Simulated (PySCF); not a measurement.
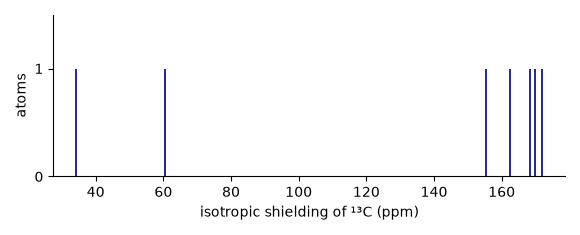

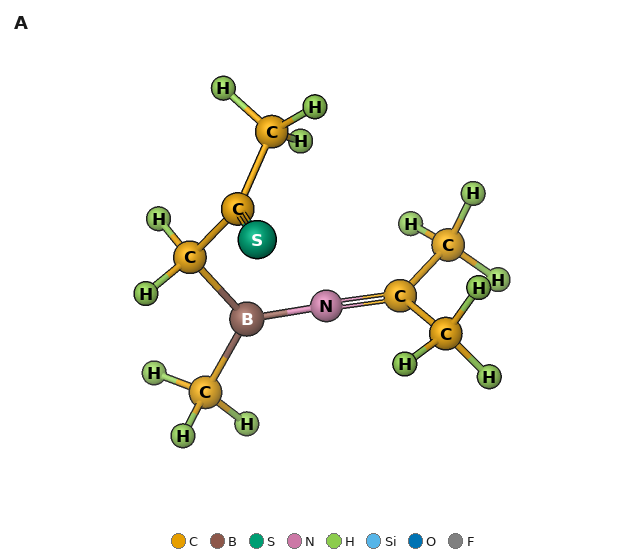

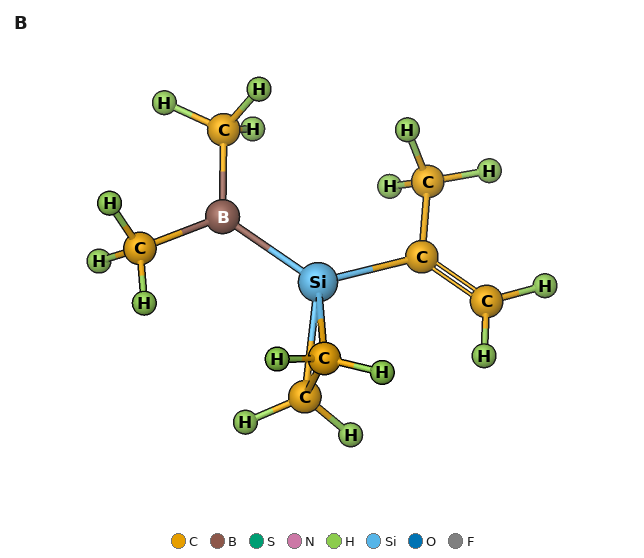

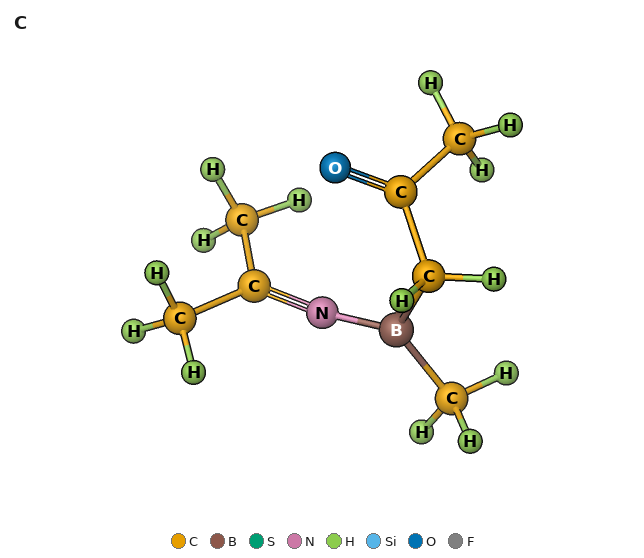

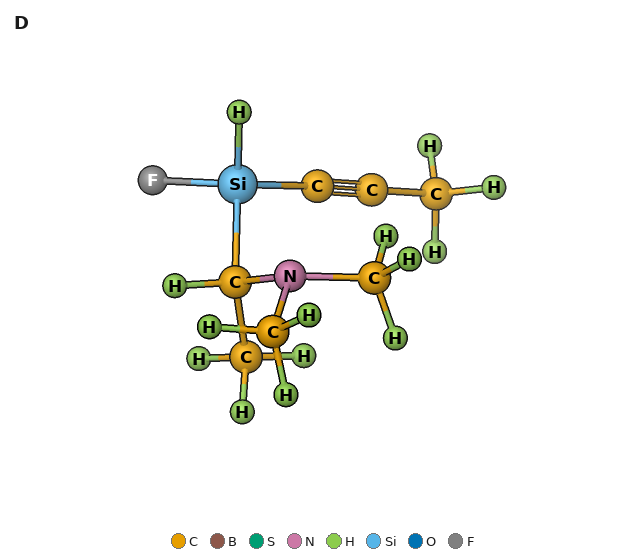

The sticks are computed shieldings of one of the molecules, for one fixed geometry (GFN2-xTB) with near-equal lines merged to their mean. Low shielding means a high chemical shift. Method: GIAO PBE0/pcSseg-1 NMR shielding, non-relativistic, gas phase (PySCF 2.14.0).

**Match the spectrum to a structure.**

B, `C=C(C)[Si]1(B(C)C)CC1`. Its 7 C atoms give lines at 34.3, 60.4, 155.4, 162.6, 168.2, 170.0, 171.9 ppm.

The geometry is semi-empirical. Around B, Si such bond lengths and angles can be off by a tenth of an ångström or more and by several degrees, and values that hang on the shape move with them.

Time and hardware: 4 timed runs behind this (PBE0/pcSseg-1 NMR shielding; inputs of 24 atoms) needed 1.8 to 2.4 min of wall time each, on one thread of Arm Neoverse N1. The hosts were shared with other jobs.
